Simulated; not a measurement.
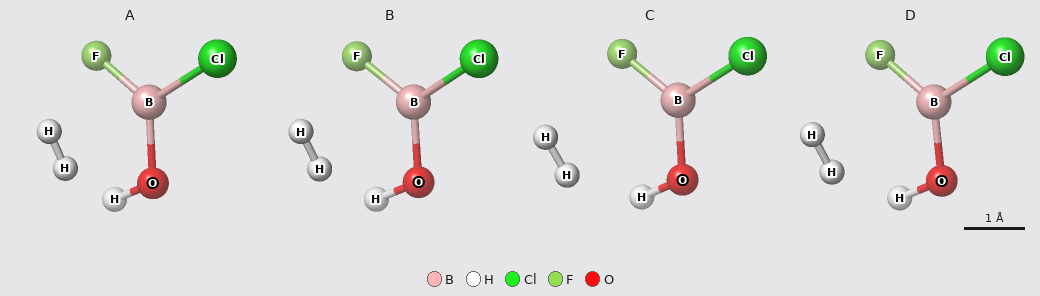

4 geometries from one relaxation of BH$_{3}$OClF, in shuffled order. The picture is a ball-and-stick view, seen from a free direction.

The run was meant to prepare an end point of a later path (reaction) calculation, from a guessed geometry; whether the relaxed structure still is that end point isn't judged here.

Computed with RKS BLYP-D4/def2-SVP. Set-up: no spin polarisation; force threshold 0.03 eV/Å; at most 50 steps.

Question: Order the frames from highest to lowest energy.

Answer: A, B, D, C. They are steps 0, 1, 2, 6, at +18.8 kJ/mol, +5.04 kJ/mol, +3.55 kJ/mol relative to the last. The energy falls by 18.8 kJ/mol in 6 geometry steps. Largest force component: 1.8 eV/Å at the start, 0.028 eV/Å at the end. The atom that moves furthest after the best rigid fit is an H atom (0.52 Å). Largest moves by element: H 0.52 Å, Cl 0.25 Å, O 0.23 Å, B 0.22 Å, F 0.13 Å. Among the contacts that change: H–H 0.719 → 0.766 Å, B–O 1.381 → 1.356 Å, B–F 1.336 → 1.341 Å. The run took 19 s on 1 thread of Arm Neoverse V1 (shared host), peak memory 0.16 GiB.

Limits of the set-up: the start holds two separate molecules, 2.2 Å apart at their closest, whose relative position is a soft coordinate.
